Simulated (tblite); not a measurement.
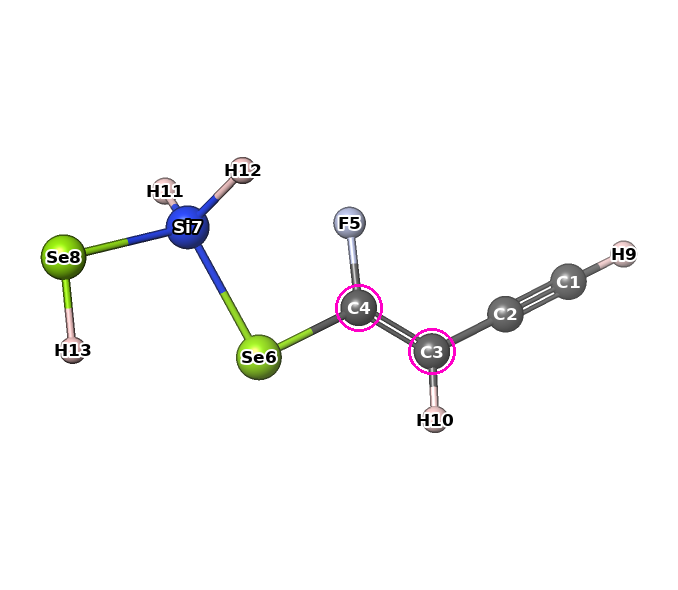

Distant atoms are faded towards the background colour. Circles mark the stereogenic atoms. Computed geometry: GFN2-xTB optimisation. A GFN2-xTB frequency run at this geometry shows a minimum.

Question: What are the Cahn–Ingold–Prelog descriptors?

Answer: C3=C4: E.

Question: Give a SMILES with the stereochemistry.

Answer: C#C/C=C(\F)[Se][SiH2][SeH]

Timing: the GFN2-xTB harmonic vibrations run behind this (13 atoms in its input) took 0.45 s of wall time on one thread of Arm Neoverse V2, with a peak memory of 0.17 GiB. The host was shared with other jobs.
